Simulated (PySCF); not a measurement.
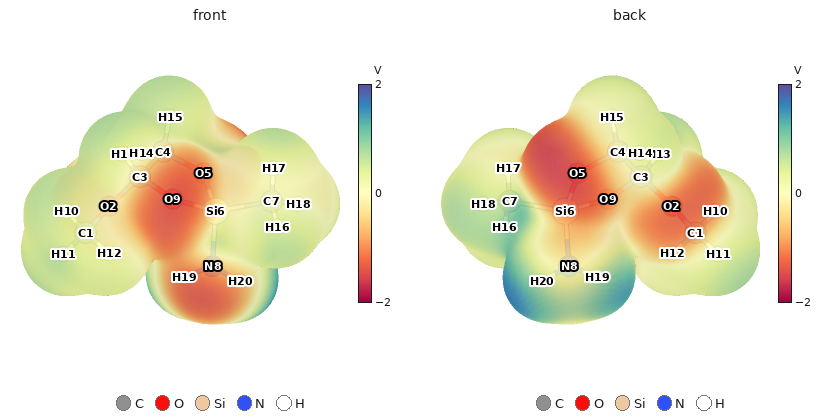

*C4H11NO3Si. The electrostatic potential painted on the density surface at 0.002 e/bohr³, seen from the front and from behind; red is negative and blue positive.*

Geometry: GFN2-xTB.

All numbers below come from PBE0/pcSseg-1, SCF density, gas phase, non-relativistic (PySCF).

Input

```
{"job": {"kind": "nmr", "xc": "PBE0", "basis": "pcSseg-1"}, "charge": 0, "multiplicity": 1}
C      2.677046    -0.087831    -0.859863
O      1.704112    -0.989541    -0.370605
C      1.075870    -0.553937     0.796733
C      0.032958    -1.625570     1.170438
O     -1.201305    -1.208492     0.679810
Si    -1.148452     0.348096     0.126051
C     -2.381367     1.488458     0.975976
N     -1.280231     0.526967    -1.580743
O      0.406172     0.640255     0.605876
H      3.474850     0.053193    -0.121641
H      3.084045    -0.539977    -1.761420
H      2.226594     0.880392    -1.092932
H      1.824277    -0.398339     1.593104
H      0.313951    -2.571383     0.702984
H     -0.026863    -1.744690     2.256223
H     -2.281159     2.495418     0.592463
H     -2.247166     1.518994     2.051226
H     -3.390556     1.153447     0.770922
H     -0.681551    -0.022442    -2.178687
H     -2.186371     0.647659    -1.997736
```

Run with:

```sh
OMP_NUM_THREADS=1 python probes_run.py task.json out
```

Describe the electrostatic potential map.

Answer. The most negative region (about −1.6 V) lies over O5, the most positive (about +1.6 V) over H20. O5 is a likely acceptor of a hydrogen bond.

Timing: the PBE0/pcSseg-1 NMR shielding run behind this (20 atoms in its input) took 60 s of wall time on one thread of Arm Neoverse V1, with a peak memory of 1 GiB. The host was shared with other jobs, which can slow a run.
